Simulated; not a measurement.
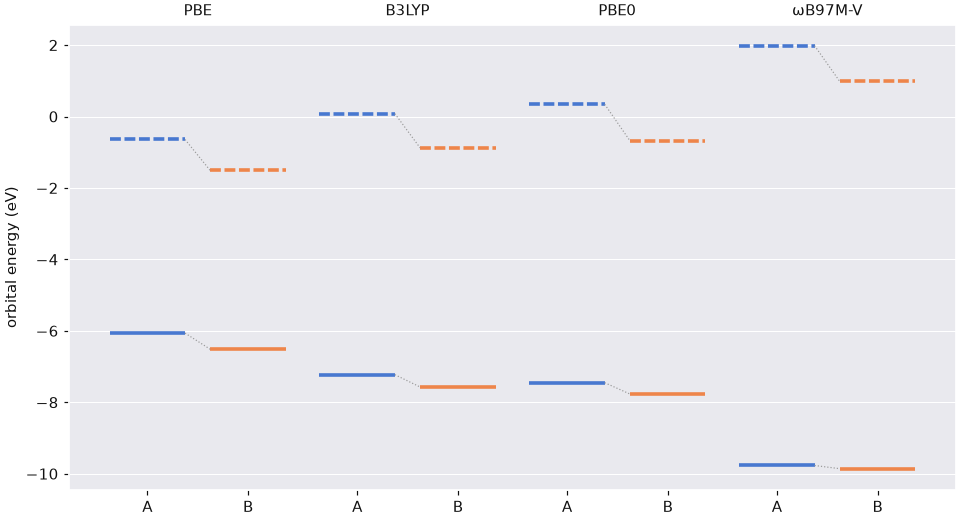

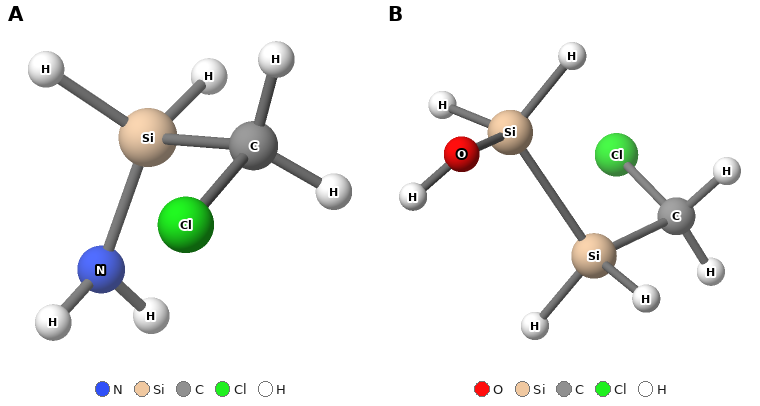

One change: A, CH₆ClNSi (SMILES N[SiH2]CCl), becomes B, CH₇ClOSi₂ (SMILES O[SiH2][SiH2]CCl). NH₂ on Si is replaced by SiH₃O (bound through Si). HOMO (solid) and LUMO (dashed) computed in def2-TZVPP at PBE0-D4/def2-TZVP geometries, both minima by their frequencies, gas phase. Empty levels above zero depend strongly on the basis.

What does the change do to HOMO and LUMO?

Answer. PBE: the HOMO falls by 0.45 eV, the LUMO falls by 0.87 eV, and the separation goes from 5.42 to 5.00 eV. B3LYP: the HOMO falls by 0.34 eV, the LUMO falls by 0.96 eV, and the separation goes from 7.31 to 6.70 eV. PBE0: the HOMO falls by 0.32 eV, the LUMO falls by 1.02 eV, and the separation goes from 7.79 to 7.09 eV. ωB97M-V: the HOMO falls by 0.09 eV, the LUMO falls by 1.00 eV, and the separation goes from 11.75 to 10.84 eV.

Do the functionals agree on the effect?

Answer. They agree on the direction for both levels; the HOMO shift lies between −0.45 and −0.09 eV and the LUMO shift between −1.02 and −0.87 eV, while the separations themselves differ by up to 6.3 eV between functionals.

Note: one conformer of each flexible molecule.
